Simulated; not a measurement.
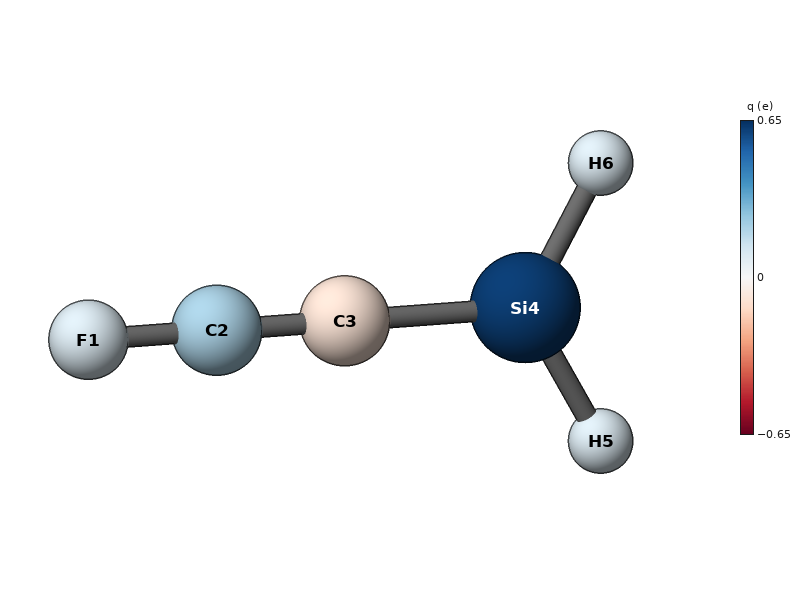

Atoms are coloured by their Mulliken charges. State: charge +1, singlet. Computed geometry: PBE-D4/def2-SVP optimisation. No frequency run is at hand to confirm it as a minimum. Level of theory: RKS PBE-D4/def2-SVP.

Which atom carries the highest charge (most positive or least negative)?

Answer. Si4 (0.61 e).

And the lowest?

Answer. C3 (−0.09 e).

List the Mulliken charges.

```
atom  value (e)
  F1       0.09
  C2       0.21
  C3      −0.09
 Si4       0.61
  H5       0.09
  H6       0.09
```

Mulliken values depend strongly on the basis set and can even reverse the polarity of a bond.

The run behind this (6 atoms in its input) took 4.9 s on 2 threads of Arm Neoverse V1. The host was shared, so the time is rough. The program was a development build.
